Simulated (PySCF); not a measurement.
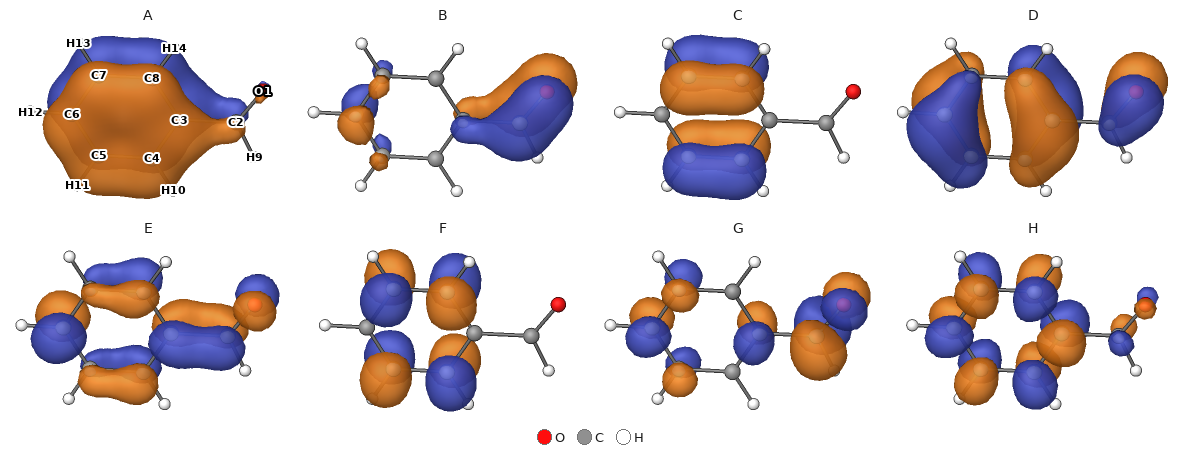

*C₇H₆O, SMILES `O=Cc1ccccc1`. Natural orbitals of the π active space, CASSCF(8,8), singlet state, in order of falling occupation.*

Method: def2-SVP basis; geometry: GFN2-xTB; program: PySCF. No frequency check shows the geometry to be a minimum.

Input

```python
import numpy as np
from pyscf import gto, scf, dft, mcscf, mrpt
from pyscf.mcscf import avas

def solve(mol, dm0=None, hcore=None):
    mf = scf.ROHF(mol) if mol.spin else scf.RHF(mol)
    mf = mf.density_fit(auxbasis='def2-universal-jkfit')
    mf.conv_tol, mf.max_cycle = 1e-8, 80
    if hcore is not None:
        mf.get_hcore = lambda *args: hcore
    mf.kernel(dm0)
    if not mf.converged:
        mf = mf.newton().run(mf.mo_coeff, mf.mo_occ, max_cycle=30)
    assert mf.converged, 'SCF not converged'
    return mf

mol = gto.M(atom='''
O     -2.83004    -0.39278     0.00000
C     -1.97965     0.46037     0.00000
C     -0.53238     0.21914     0.00000
C      0.36375     1.28746     0.00000
C      1.72467     1.04868     0.00000
C      2.20054    -0.25403     0.00000
C      1.31564    -1.32204     0.00000
C     -0.04521    -1.08886     0.00000
H     -2.25155     1.53574     0.00000
H     -0.01374     2.30021     0.00000
H      2.41927     1.87563     0.00000
H      3.26510    -0.43698     0.00000
H      1.69213    -2.33409     0.00000
H     -0.75506    -1.90258     0.00000
''', basis='def2-svp', charge=0, spin=0, verbose=4)
mf = solve(mol)
ncas, nel, orbs = avas.avas(mf, ['C 2pz', 'O 2pz'], threshold=0.5, openshell_option=3)
print('active space', nel, ncas)
assert 2 <= ncas <= 10, 'active space too large or empty'
mc = mcscf.CASSCF(mf, ncas, nel)
mc.natorb, mc.max_cycle_macro = True, 60
mc.fix_spin_(ss=mol.spin / 2 * (mol.spin / 2 + 1))
mc.kernel(orbs)
occ = mc.mo_occ[mc.ncore:mc.ncore + ncas]
print('natural occupations', occ.round(4))
e2 = mrpt.NEVPT(mc).kernel()
out = dict(c=mc.mo_coeff[:, mc.ncore:mc.ncore + ncas], occ=occ, e=mc.e_tot, e2=e2, ehf=mf.e_tot, ok=mc.converged, nel=nel, w0=abs(mc.ci).max() ** 2, dm=mc.make_rdm1())
# the other spin state at the same geometry
other = mol.copy().set(spin=2).build()
mo = scf.ROHF(other).density_fit(auxbasis='def2-universal-jkfit').run()
na = (nel + other.spin) // 2
m2 = mcscf.CASSCF(mo, ncas, (na, nel - na))
m2.natorb = True
m2.fix_spin_(ss=other.spin / 2 * (other.spin / 2 + 1))
m2.kernel(mc.mo_coeff)
e2o = mrpt.NEVPT(m2).kernel()
print('other state above this one / eV: CASSCF', (m2.e_tot - mc.e_tot) * 27.211386, 'NEVPT2', (m2.e_tot + e2o - mc.e_tot - e2) * 27.211386)
np.savez('result.npz', eo=m2.e_tot, e2o=e2o, oko=m2.converged, occo=m2.mo_occ[mc.ncore:mc.ncore + ncas], co=m2.mo_coeff[:, mc.ncore:mc.ncore + ncas], **out)
```

Command:

```sh
OMP_NUM_THREADS=1 python input.py
```

The run took 58 s on 1 thread of Intel(R) Xeon(R) Platinum 8375C CPU @ 2.90GHz (Ice Lake), with other jobs on the host, peak memory 0.46 GiB.

**What are the natural occupation numbers?**

A 1.96, B 1.93, C 1.90, D 1.89, E 0.11, F 0.10, G 0.07, H 0.03.

**How multiconfigurational is the state?**

The leading determinant weighs 0.85; the effective number of unpaired electrons, Σ n²(2−n)², is 0.20; the most occupied of the weakly occupied orbitals holds 0.11 e, as in an ordinary closed-shell π system. The active space lowers the energy by 2.85 eV against Hartree–Fock.

**Where does the lowest triplet lie relative to the singlet, at this geometry and within this active space?**

4.05 eV above it by strongly contracted NEVPT2 (+3.69 eV by CASSCF); a small basis tends to put such gaps a few tenths of an eV too high. This is a vertical energy for π states alone; a state that uses lone pairs or σ orbitals may lie lower.
